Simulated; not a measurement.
# Zr₂CCl₂ MXene bilayer: how its atoms lie

Zr₂CCl₂ MXene bilayer; a = 3.409 Å in the plane. The picture shows the structure after relaxing cell and atoms with PBE with D3(BJ) dispersion.

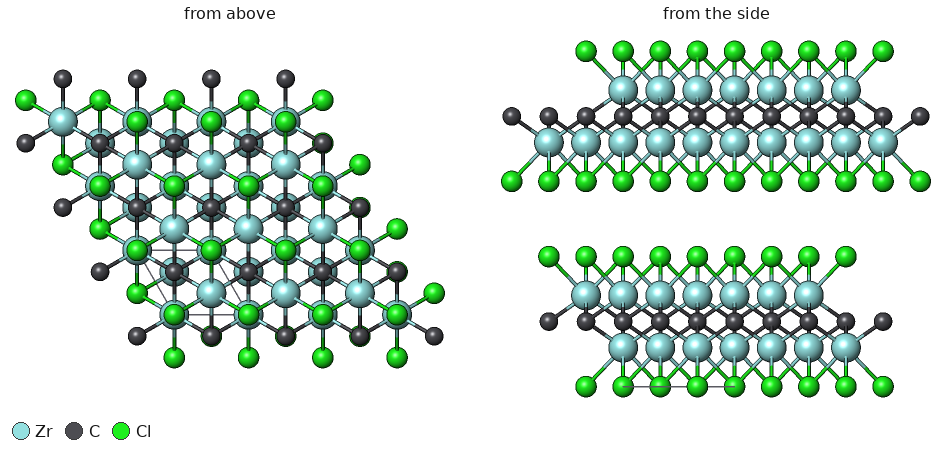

Two layers lie on one another. The gap between them, from the highest nuclei of one to the lowest of the next, measures 3.45 Å, and no bonds cross it. Atoms on its two sides lie straight above one another. Around each Zr lie three C and three Cl, at the corners of a distorted octahedron, 2.30–2.66 Å away. Seen from above, the upper and lower neighbours of Zr show at different places, turned by about 60°, which tells the octahedron from a prism.

Measured cost: 58 s on 8 threads of AMD EPYC 7R32 (Zen 2), shared host (cell relaxation, PBE-D3(BJ), Zr2CCl2, 10 atoms, k-mesh 12×12×1, cutoff 420 eV).
